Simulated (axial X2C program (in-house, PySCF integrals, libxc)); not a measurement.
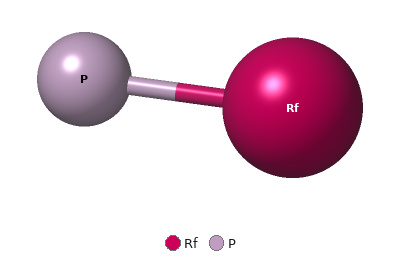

The molecule at the reference distance of 2.261 Å.

**RfP: relativistic diatomic calculation**

RfP, single determinant with Ω = 1/2. Level asked for: PBE0, two-component X2C with atomic mean-field Coulomb and Gaunt terms, Rf dyall-cv3z, P dyall-v3z (cores contracted) (axial X2C program (in-house, PySCF integrals, libxc)).

## Input
```
{"zs": [104, 15], "q": 0, "bas": ["dyall-cv3z", "dyall-v3z"], "levels": ["PBE0", "HF", "LDA"], "cc": true, "r0": 2.42, "thr": -1.0, "nmax": 90, "npts": 10, "nst": 2, "ntry": 6}
```

The line is the task of a batch: nuclear charges, charge, bases, the levels to run, a first guess of the distance and further settings. This report covers PBE0 with spin-orbit coupling. The log is that of the reference distance 2.261 Å, started from orbitals converged before.

Launched within a batch (the task file carries these settings):
```bash
python <driver script> task.json out
```

## Log
```
two-component X2C + atomic mean field  PBE0
basis functions 268  fitting functions 1255  grid points 5080
iter        total energy     max residual
   1     -38981.683576644     9.16e-05
   2     -38981.683576648     4.49e-06
converged
one-electron -53343.69929480  Coulomb 14686.33299083  exact exchange -157.36385494  xc functional -484.46805452  nuclear repulsion 365.11121143  atomic mean-field constant -47.59657463
```

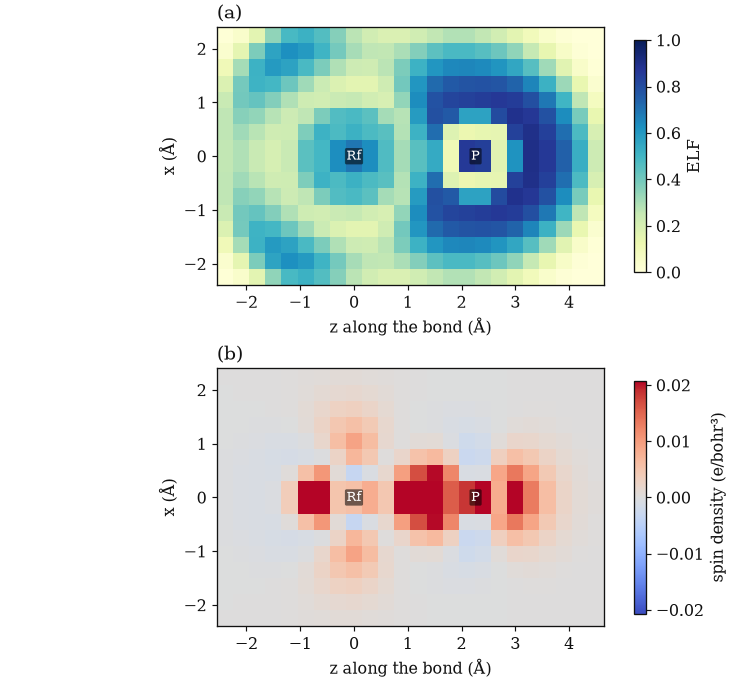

(a) electron localisation function; (b) spin density, in a plane that holds the axis, at 2.26 Å, on points 0.3 Å apart (one half computed, the other mirrored); the structure near the nuclei is finer than these points.

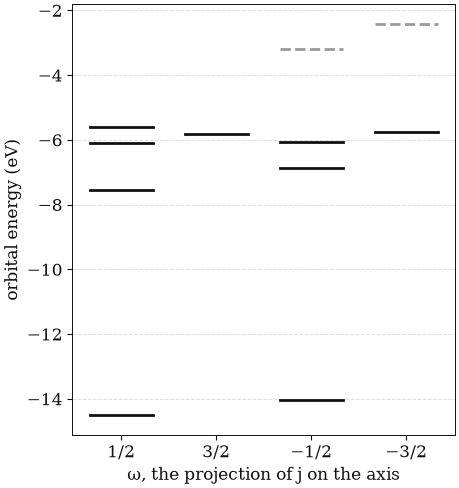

Orbital energies near the frontier at 2.26 Å, filled (solid) and empty (dashed). The highest filled spinor (1/2; 40 % Rf d, 31 % P p) lies at −5.60 eV, the lowest empty one (−1/2; 38 % Rf d, 31 % P p) at −3.19 eV.

## What the run reported

- outcome: not converged in a step after the SCF shown
- hardware: 1 thread of Arm Neoverse V1, 24 GiB of memory available, shared host
- wall time: 24 s
- peak memory: 0.71 GiB

## Diagnosis

The SCF whose log is shown converged, but a later step did not. The run therefore gave no full result.
